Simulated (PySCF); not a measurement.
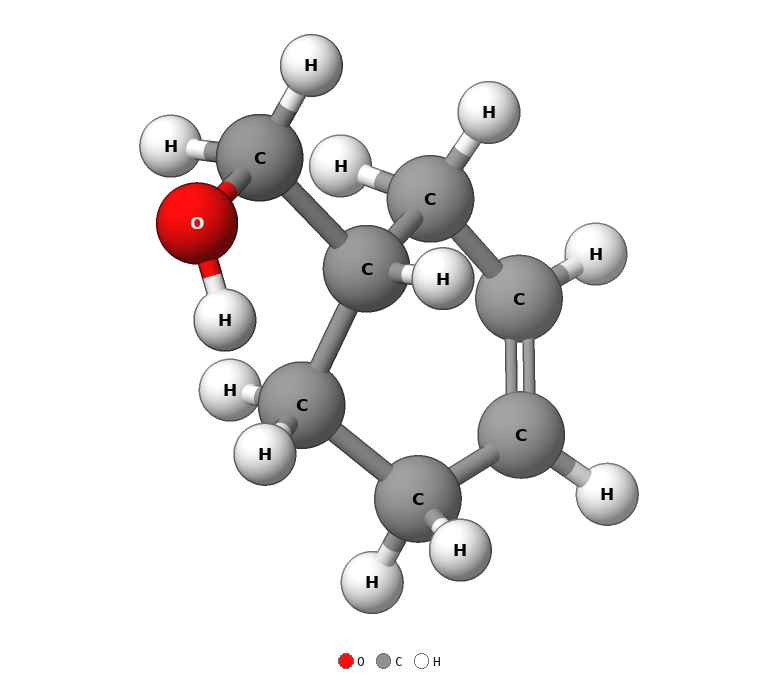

Geometry: a frame of a GFN2-xTB molecular-dynamics simulation, not a minimum. Properties computed with PBE0/pcSseg-1, gas phase (PySCF 2.14.0).

### What is the HOMO energy (Kohn–Sham orbital)?

−7.00 eV.

### What is the dipole moment?

1.91 D.

### What is the LUMO energy (Kohn–Sham orbital)?

0.53 eV.

Cost: the PBE0/pcSseg-1 NMR shielding run behind this (20 atoms in its input) needed 91 s on one thread (processor not recorded).
